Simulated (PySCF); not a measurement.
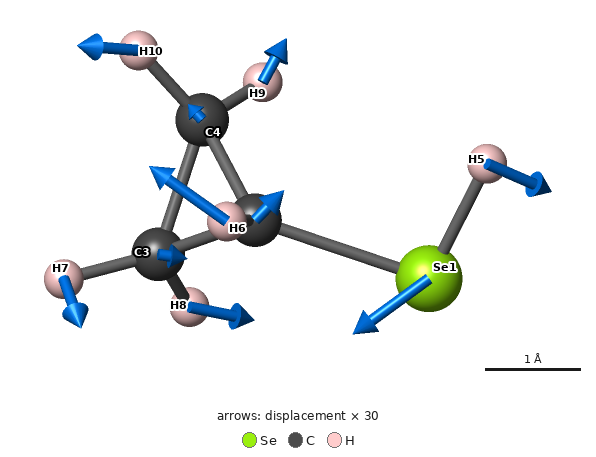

A relaxation of C$_{3}$H$_{6}$Se. The starting structure is drawn; blue arrows show the displacements, magnified 30 times. The two geometries are superimposed by the best rigid fit.

Style: ball-and-stick. Shown at a tilt.

The start comes from GFN2-xTB.

These are results of PySCF 2.14.0, density-fitted response routines, PBE0-D3(BJ)/def2-SVP geometry optimisation, gas phase, not measurements. 

### What did the optimiser do to the structure, and how much energy did it gain?

After 3 geometry steps the energy has fallen by 0.74 kcal/mol. The largest moves after the best rigid fit, 0.034 Å, are those of Se and H atoms. Largest moves by element: H 0.034 Å, Se 0.033 Å, C 0.015 Å. Among the contacts that change: C–Se 1.948 → 1.923 Å, H–Se 1.449 → 1.473 Å, C–H 1.080 → 1.093 Å.

Time and hardware: the PBE0-D3(BJ)/def2-SVP geometry optimisation behind this (10 atoms in its input) took 28 s of wall time on one thread (processor not recorded).
